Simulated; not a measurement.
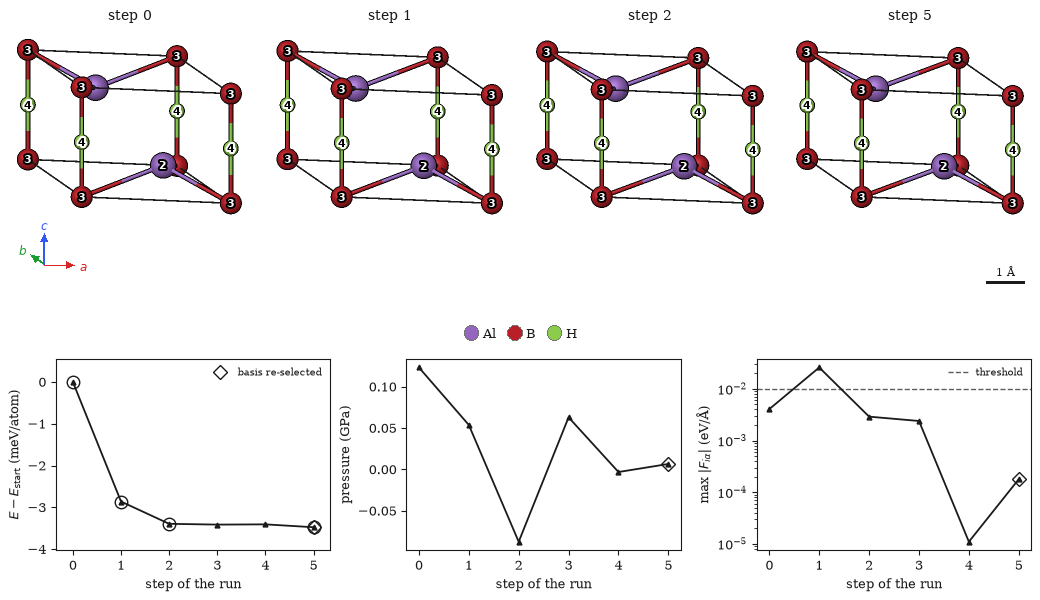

Frames of a relaxation of solid Al₂BH (a generated structure, set up in P-3m1), marked on the history of the run. The picture is a ball-and-stick view of the cell of the calculation, seen slightly off an axis.

The calculation used an electronic-structure code, DFT PBE, scalar-relativistic, plane waves, PAW. (plane-wave cutoff 420 eV; k-point mesh 15 × 15 × 16; occupations gaussian; smearing width 0.1 eV; no spin polarisation; cell and atoms relaxed; force threshold 0.01 eV/Å; at most 80 steps)

**Describe the path.**

After 4 accepted moves (5 points after the start) the energy has fallen by 3.5 meV per atom. Largest force component: 0.0041 eV/Å at the start, 0.00018 eV/Å at the end. Pressure: 0.12 GPa at the start and 0.01 GPa at the end. The SCF was repeated once at an unchanged geometry on a basis and grid sized afresh for the cell, which shifted the energy by 0.1 meV per atom at most. The largest moves relative to the cell, 0.014 Å, are those of Al atoms. H and B stay in place. The drawn cell changes as follows: a = b 4.024 → 4.075 Å (+1.3 %), c 3.029 → 2.965 Å (−2.1 %); the volume changes by +0.4 %. Near-neighbour distances that change, for instance: B–H 1.515 → 1.483 Å, Al–B 2.411 → 2.432 Å. The space group stays P-3m1 (No. 164). Energy changes below include the shifts from bases selected anew. From step 0 to 1: volume +0.2 %, energy −2.9 meV per atom. From step 1 to 2: volume +0.3 %, energy −0.5 meV per atom. From step 2 to 5: energy −0.1 meV per atom.

Timing: the PBE cell relaxation behind this (4 atoms in its input) needed 28 s on one thread of Intel Xeon 6975P-C (Granite Rapids), with a peak memory of 0.52 GiB. The command was `dft run input.yaml --threads 1 --pin off --max-ram 2048MiB --backend cpu --events-out ev --progress --plain --runs-dir out`. The host was shared, so the time is rough. The program was a development build.
